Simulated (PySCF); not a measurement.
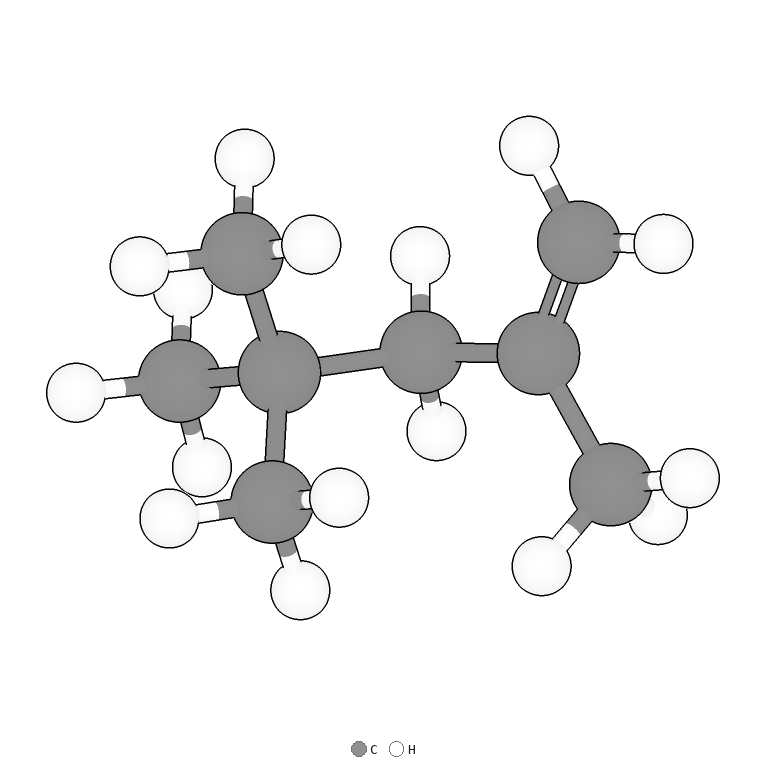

(Drawn from a calculation with PySCF.)

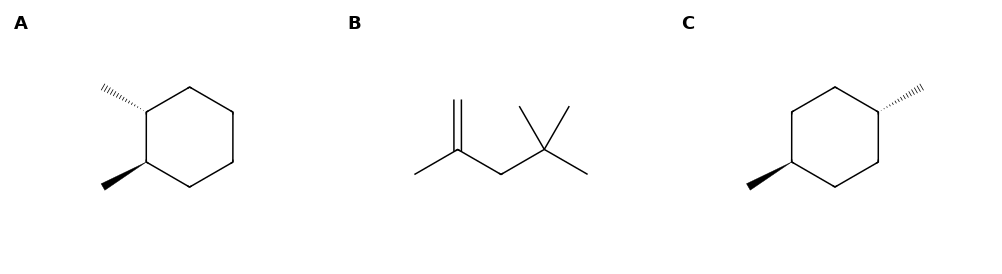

Which structural formula matches the 3D model?

B, `C=C(C)CC(C)(C)C`.

Time and hardware: 3 timed runs behind this (inputs of 24 atoms) needed 63 to 68 s of wall time each, on one thread (processor not recorded).
